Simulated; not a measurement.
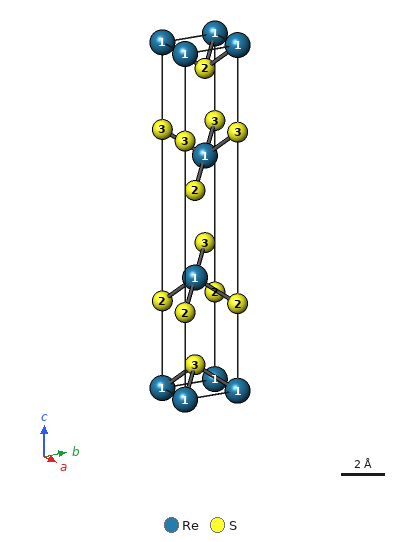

**Figure 1.** The structure as given in the input (ball-and-stick view of the cell 3 times as large as that of the calculation, set on its symmetry axes, seen slightly off an axis; atoms are numbered from 1 in the order of the input).

Single-point calculation of ReS$_{2}$ (part 1 of 2)

- system: ReS$_{2}$ (R-3m, 3 atoms in the cell)
- method: DFT PBE+U+J, scalar-relativistic, plane waves, PAW, U = 8 eV, J = 0.7 eV on Re atom 1 d, spin-polarised

The structure was built on a prototype by a generator; it need not be a known phase. It belongs to a series of runs on one base structure; here: random orbitals: random, high filling. Figures and captions count atoms from 1; the log counts them from 0 in places.

## Input
```yaml
crystal:
  lattice:
    - [1.82189676, 1.05187258, 5.50828006]
    - [-1.82189676, 1.05187258, 5.50828006]
    - [0.0, -2.10374517, 5.50828006]
  atoms:
    - { symbol: Re, position: [0.0, 0.0, 0.0], spin: 3.0 }
    - { symbol: S, position: [0.252, 0.252, 0.252] }
    - { symbol: S, position: [0.748, 0.748, 0.748] }
basis:
  ecutwfc: 420
  ecutrho_ratio: 4
kpoints:
  mp_grid: { grid: [6, 6, 6] }
hamiltonian:
  xc: pbe
  hubbard:
    sites:
      - { site: 0, l: d, u: 8.0, j: 0.7, starting_ns: [{ spin: up, occupation_matrix: s0up }, { spin: down, occupation_matrix: s0down }] }
    occupation_matrices:
      s0up:
        matrix:
          - [0.84904, -0.17821, 0.00615, -0.26117, 0.01654]
          - [-0.17821, 0.69251, 0.03495, -0.38129, -0.09085]
          - [0.00615, 0.03495, 0.92479, 0.00721, 0.19899]
          - [-0.26117, -0.38129, 0.00721, 0.40528, 0.06272]
          - [0.01654, -0.09085, 0.19899, 0.06272, 0.07839]
      s0down:
        matrix:
          - [0.02, 0.0, 0.0, 0.0, 0.0]
          - [0.0, 0.02, 0.0, 0.0, 0.0]
          - [0.0, 0.0, 0.02, 0.0, 0.0]
          - [0.0, 0.0, 0.0, 0.02, 0.0]
          - [0.0, 0.0, 0.0, 0.0, 0.02]
    ns_hold: { iters: 5 }
scf:
  occupations: { method: gaussian, width: 0.05 }
  lower_state_search: "off"
  max_iter: 150
output:
  forces: true
  stress: true
  eigenvalues: true
  populations: true
  hubbard: { sites: [{ site: 0, l: d }] }
  write_density: true
  write_potential: true
  elf: true
  volumetric_format: npy
magnetization:
  spin_polarized: true
```

Machine: 2 threads of Intel Xeon @ 2.50GHz (Skylake/Cascade Lake), 12 GiB of memory available, shared host.

Command:
```bash
dft run input.yaml --threads 2 --pin off --max-ram 3072MiB --backend cpu --events-out ev --progress --plain --runs-dir out
```

## What the program printed
```
Warning: crystal.symmetry: narrowed to the stabiliser of the occupation matrices — unitary ops 12 → 2; lowered by the specified shell (site 0, l: d); largest admitted image defect 4.4e-16, smallest excluded 3.8e-1 — at a splitting's scale: the group the occupation matrices' own texture admits
basis.fft_grid_basis auto: the FFT boxes are laid along the combinations [[1, -1, 0], [0, 1, 0], [0, -1, 1]] of the cell's own vectors, 3.644, 5.896 and 3.644 Å long. The dense box has 25×40×25 points. Along the cell's own vectors, as sized, it would have 40×40×40, 2.56 times as many. Of the 12 symmetry operations that the crystal satisfies within crystal.symmetry.tolerance (time reversal apart; of a slab, those that keep its plane) the dense box along the cell's own vectors carries 12, and the one as laid loses 8 of those. basis.fft_grid_basis: typed keeps the cell's own vectors: state it where this run's energies or levels are differenced outside the engine with another run's, or held beside a run that keeps those vectors. Those combinations have planes normal to reciprocal vector 3, as the cell's own vectors have. Each planar average written beside output.write_density, output.write_potential has a row for each plane of the box: 25. The volumetric files lie along those combinations, not along the cell's own vectors: a cube or XSF file states them, and fields.json those of NumPy files.
Re: projections on atomic orbitals take those of the free atom [Kr 4d10 4f14] 5s2 5p6 5d5 6s2, of charge +0.00 (hamiltonian.pseudopotentials.projection_atoms); the dataset's partial waves leave at most 7.1e-5 of an orbital's norm unspanned inside its sphere
S: projections on atomic orbitals take those of the free atom [Ne] 3s2 3p4, of charge +0.00 (hamiltonian.pseudopotentials.projection_atoms); the dataset's partial waves leave at most 1.6e-7 of an orbital's norm unspanned inside its sphere
Engine: dft, x86_64-unknown-linux-gnu
Pseudopotentials: kind: paw
Pseudopotential: Re, paw, valence charge 15, recommended cutoff 420 eV (normal), Re.paw
Pseudopotential: S, paw, valence charge 6, recommended cutoff 420 eV (normal), S.paw
Functional definition: PBE
  parameter kappa = 0.804
  parameter beta = 0.06672455060314922
  exchange = pbe_x(kappa = kappa, mu = beta*pi^2/3)
  correlation = pbe_c(beta = beta)
Crystal: 3 atoms, lattice volume = 63.337 Å³
Basis set: ecut = 420 eV, 1213 PW (Γ), FFT grids on a1−a2, a2, −a2+a3, exchange–correlation on 50×80×50 points (8 copies of the dense FFT grid, shifted against one another)
Bands: 19, of which v1, the nominal top of the filled ones, is band 14 counted from 1 (13 counted from 0)
Symmetry: 2 space group operations
k-points: 112 of 216
Non-local potential: Re, projectors of the file, l = 0: 3, l = 1: 2, l = 2: 2, l = 3: 1
Non-local potential: S, projectors of the file, l = 0: 2, l = 1: 2, l = 2: 2
PAW form: soft (Blöchl's): semilocal exchange-correlation on the pseudo side does not see the compensation charge
PAW one-centre angular grid: Re, 590 points (default); XC on 64 Gauss nodes
PAW one-centre angular grid: S, 110 points (default); XC on 64 Gauss nodes
Initial density: superposition of atomic densities (chi_scale 0.1, normalization cell, long waves kept (reshape's long-wave potential 0.02 eV rms))
Starting moments: Σ|m| = 3 μB on 1 of 3 sites
Initial wavefunctions: pseudopotential atomic-orbital guess
Functional: x = pbe(κ = 0.804, μ = 0.2195149727645171), c = pbe(β = 0.06672455060314922)
SCF iter   1: F=—  HF=-12662.602377 eV  |F-HF|=—  |Δ(HF+E_count)|=         —  Δρ=6.62e-2 (↑6.62e-2 ↓4.65e-2)  dr2=4.80e0  dr2_m=1.15e0  M=3.000 μB ∫|m|=3.047 μB  β_m=0.30  ethr=3.10e-3  ⟨swp⟩=5.8  Hψ=21273  notcnv=0
preconditioner: auto → none  [insulator: Δε(μ)=0.371 eV  Ē_g=10.235 eV  σ=0.050 eV  W_gap=1.00  n_scr=16 (ndim 8)  ℏωp=20.3 eV  f_vac=0.013  D(μ)=0.00/eV (n_scr^D=0)  ε∞_Penn≈4.9]
SCF iter   2: F=—  HF=-12661.901368 eV  |F-HF|=—  |Δ(HF+E_count)|=   7.01e-1  Δρ=3.42e-2 (↑3.05e-2 ↓3.42e-2)  dr2=7.31e-1  dr2_m=4.84e-1  M=3.000 μB ∫|m|=3.214 μB  β_m=1.00  ethr=3.10e-3  ⟨swp⟩=3.0  Hψ=10457  notcnv=0  defer=193
SCF iter   3: F=—  HF=-12662.100373 eV  |F-HF|=—  |Δ(HF+E_count)|=   1.99e-1  Δρ=1.17e-2 (↑1.17e-2 ↓1.02e-2)  dr2=1.50e-1  dr2_m=6.32e-3  M=3.000 μB ∫|m|=3.284 μB  β_m=1.00  ethr=2.71e-3  ⟨swp⟩=2.5  Hψ=8282  notcnv=0  defer=193
SCF iter   4: F=—  HF=-12662.095573 eV  |F-HF|=—  |Δ(HF+E_count)|=   4.80e-3  Δρ=4.82e-3 (↑4.82e-3 ↓4.20e-3)  dr2=2.18e-2  dr2_m=1.08e-3  M=3.000 μB ∫|m|=3.346 μB  β_m=1.00  ethr=5.57e-4  ⟨swp⟩=2.6  Hψ=7395  notcnv=0  defer=195
SCF iter   5: F=—  HF=-12662.096232 eV  |F-HF|=—  |Δ(HF+E_count)|=   6.59e-4  Δρ=9.46e-4 (↑9.46e-4 ↓9.19e-4)  dr2=3.43e-3  dr2_m=4.93e-5  M=3.000 μB ∫|m|=3.359 μB  β_m=1.00  ethr=8.06e-5  ⟨swp⟩=2.0  Hψ=7022  notcnv=0  defer=195
SCF iter   6: F=—  HF=-12662.095877 eV  |F-HF|=—  |Δ(HF+E_count)|=   3.55e-4  Δρ=3.90e-4 (↑3.90e-4 ↓3.64e-4)  dr2=1.17e-4  dr2_m=2.80e-5  M=3.000 μB ∫|m|=3.369 μB  β_m=1.00  ethr=1.27e-5  ⟨swp⟩=2.1  Hψ=5720  notcnv=0  defer=195
Mixer restart at iter 6: flushing history
SCF iter   7: F=—  HF=-12663.801947 eV  |F-HF|=—  |Δ(HF+E_count)|=         —  Δρ=1.24e-2 (↑1.24e-2 ↓3.98e-3)  dr2=2.66e-1  dr2_m=1.58e-2  M=3.000 μB ∫|m|=3.524 μB  β_m=1.00  ethr=4.32e-7  ⟨swp⟩=4.3  Hψ=11001  notcnv=0  defer=194
SCF iter   8: F=—  HF=-12665.007677 eV  |F-HF|=—  |Δ(HF+E_count)|=    1.21e0  Δρ=9.76e-3 (↑9.76e-3 ↓2.89e-3)  dr2=6.51e-2  dr2_m=9.19e-3  M=3.000 μB ∫|m|=3.611 μB  β_m=1.00  ethr=4.32e-7  ⟨swp⟩=4.3  Hψ=15562  notcnv=0  defer=201
SCF iter   9: F=—  HF=-12665.796661 eV  |F-HF|=—  |Δ(HF+E_count)|=   7.89e-1  Δρ=6.98e-3 (↑6.98e-3 ↓2.07e-3)  dr2=1.63e-2  dr2_m=4.65e-3  M=3.000 μB ∫|m|=3.657 μB  β_m=1.00  ethr=4.32e-7  ⟨swp⟩=4.3  Hψ=12916  notcnv=0  defer=199
SCF iter  10: F=—  HF=-12666.300094 eV  |F-HF|=—  |Δ(HF+E_count)|=   5.03e-1  Δρ=3.99e-3 (↑3.99e-3 ↓9.27e-4)  dr2=5.02e-3  dr2_m=2.09e-3  M=3.000 μB ∫|m|=3.676 μB  β_m=0.30  ethr=4.32e-7  ⟨swp⟩=3.5  Hψ=11505  notcnv=0  defer=200
Mixer restart at iter 10: flushing history
spin-set hold released at iteration 10 (site moments contracting): the magnetisation degrees of freedom join the quasi-Newton model from the next iteration; the mixer history was flushed
SCF iter  11: F=—  HF=-12666.620424 eV  |F-HF|=—  |Δ(HF+E_count)|=   3.20e-1  Δρ=4.92e-3 (↑4.92e-3 ↓1.50e-3)  dr2=9.62e-3  dr2_m=3.74e-3  M=3.000 μB ∫|m|=3.671 μB  β_m=0.57  ethr=4.32e-7  ⟨swp⟩=3.0  Hψ=8862  notcnv=0  defer=198
SCF iter  12: F=—  HF=-12667.167105 eV  |F-HF|=—  |Δ(HF+E_count)|=   5.47e-1  Δρ=6.82e-3 (↑6.82e-3 ↓2.43e-3)  dr2=9.51e-2  dr2_m=5.52e-3  M=3.000 μB ∫|m|=3.573 μB  β_m=0.54  ethr=4.32e-7  ⟨swp⟩=4.2  Hψ=14708  notcnv=0  defer=198
SCF iter  13: F=—  HF=-12667.160836 eV  |F-HF|=—  |Δ(HF+E_count)|=   6.27e-3  Δρ=2.92e-3 (↑2.92e-3 ↓2.46e-3)  dr2=2.64e-3  dr2_m=3.61e-3  M=3.000 μB ∫|m|=3.549 μB  β_m=0.68  ethr=4.32e-7  ⟨swp⟩=3.9  Hψ=13264  notcnv=0  defer=206
SCF iter  14: F=—  HF=-12667.175033 eV  |F-HF|=—  |Δ(HF+E_count)|=   1.42e-2  Δρ=1.56e-3 (↑1.37e-3 ↓1.56e-3)  dr2=2.37e-3  dr2_m=9.30e-4  M=3.000 μB ∫|m|=3.502 μB  β_m=0.72  ethr=4.32e-7  ⟨swp⟩=3.0  Hψ=9733  notcnv=0  defer=204
SCF iter  15: F=—  HF=-12667.180806 eV  |F-HF|=—  |Δ(HF+E_count)|=   5.77e-3  Δρ=7.81e-4 (↑5.67e-4 ↓7.81e-4)  dr2=9.01e-4  dr2_m=2.19e-4  M=3.000 μB ∫|m|=3.454 μB  β_m=0.79  ethr=4.32e-7  ⟨swp⟩=3.0  Hψ=8923  notcnv=0  defer=204
SCF iter  16: F=—  HF=-12667.182604 eV  |F-HF|=—  |Δ(HF+E_count)|=   1.80e-3  Δρ=6.54e-4 (↑6.54e-4 ↓1.92e-4)  dr2=3.58e-4  dr2_m=9.33e-5  M=3.000 μB ∫|m|=3.415 μB  β_m=0.90  ethr=4.32e-7  ⟨swp⟩=2.9  Hψ=8402  notcnv=0  defer=204
SCF iter  17: F=—  HF=-12667.183114 eV  |F-HF|=—  |Δ(HF+E_count)|=   5.10e-4  Δρ=2.09e-4 (↑2.09e-4 ↓1.39e-4)  dr2=1.19e-5  dr2_m=1.53e-5  M=3.000 μB ∫|m|=3.389 μB  β_m=0.95  ethr=4.32e-7  ⟨swp⟩=2.5  Hψ=8165  notcnv=0  defer=204
SCF iter  18: F=—  HF=-12667.183232 eV  |F-HF|=—  |Δ(HF+E_count)|=   1.18e-4  Δρ=7.53e-5 (↑5.07e-5 ↓7.53e-5)  dr2=1.32e-5  dr2_m=8.17e-7  M=3.000 μB ∫|m|=3.376 μB  β_m=0.97  ethr=4.41e-8  ⟨swp⟩=2.8  Hψ=7770  notcnv=0  defer=204
SCF iter  19: F=—  HF=-12667.183238 eV  |F-HF|=—  |Δ(HF+E_count)|=   6.39e-6  Δρ=3.65e-5 (↑3.65e-5 ↓3.43e-5)  dr2=2.38e-6  dr2_m=3.02e-7  M=3.000 μB ∫|m|=3.374 μB  β_m=0.88  ethr=4.41e-8  ⟨swp⟩=2.1  Hψ=6295  notcnv=0  defer=204
SCF iter  20: F=—  HF=-12667.183240 eV  |F-HF|=—  |Δ(HF+E_count)|=   1.50e-6  Δρ=1.32e-5 (↑1.24e-5 ↓1.32e-5)  dr2=1.63e-7  dr2_m=5.71e-8  M=3.000 μB ∫|m|=3.373 μB  β_m=0.92  ethr=8.80e-9  ⟨swp⟩=2.0  Hψ=6138  notcnv=0  defer=204
SCF iter  21: F=—  HF=-12667.183240 eV  |F-HF|=—  |Δ(HF+E_count)|=   6.06e-7  Δρ=9.81e-6 (↑7.41e-6 ↓9.81e-6)  dr2=2.72e-7  dr2_m=1.00e-8  M=3.000 μB ∫|m|=3.373 μB  β_m=0.88  ethr=3.70e-10  ⟨swp⟩=12.2  Hψ=31614  notcnv=0
SCF iter  22: F=-12667.183240 eV  HF=-12667.183240 eV  |F-HF|=7.15e-10  |Δ(HF+E_count)|=   8.65e-8  Δρ=2.54e-6 (↑2.54e-6 ↓1.74e-6)  dr2=9.52e-9  dr2_m=1.72e-9  M=3.000 μB ∫|m|=3.372 μB  ethr=3.70e-10  ⟨swp⟩=6.0  Hψ=25048  notcnv=0
WARN: hamiltonian.hubbard: on 1 of 2 specified blocks the occupation matrix of this SCF's result fails the test of the specified filling. At site 0 ↑ (sites count from 0 in the list of atoms of the cell that this SCF solves) the least filled combination of the orbitals specified full has occupation 0.664, and the fullest combination of the orbitals specified empty has occupation 0.921; the filling counts as kept where the first is at least 0.75 and exceeds the second by more than 0.25. The state of this SCF's result may not hold the specified filling, though these bounds can also misjudge a state that does. This warning does not say which state is lower in energy, or whether the specified filling is a self-consistent state at all; see hamiltonian.hubbard.sites[].starting_ns, Limitations, and scf.initial_density.shell_occupations in the input reference
SCF 1 converged in 22 iterations: F = -12667.183240 eV  dr2 = 9.52e-9
  greatest PAW one-centre occupation: 1.000 electrons in one spin orbital (limit 2), on the Re atom at site 0 (counted from 0), in its partial waves of l = 0
```

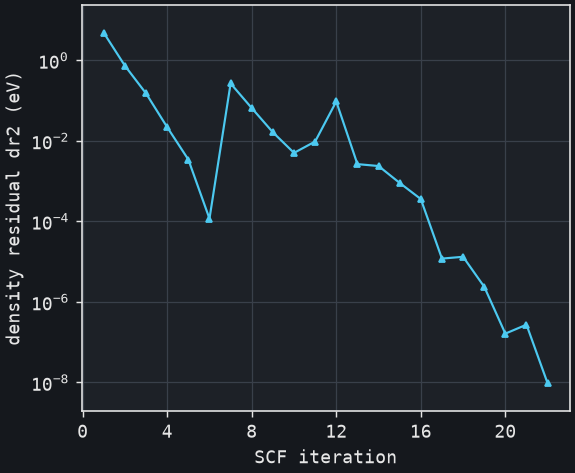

**Figure 2.** Convergence of the self-consistent field: density residual dr2 against the SCF iteration. The residual falls unevenly and jumps up by a factor of two or more 2 times on the way down.

Time and hardware: the run behind this (3 atoms in its input) took 33 s of wall time on 2 threads of Intel Xeon Platinum 8259CL (Skylake/Cascade Lake). The machine was shared, and the program was a development build.
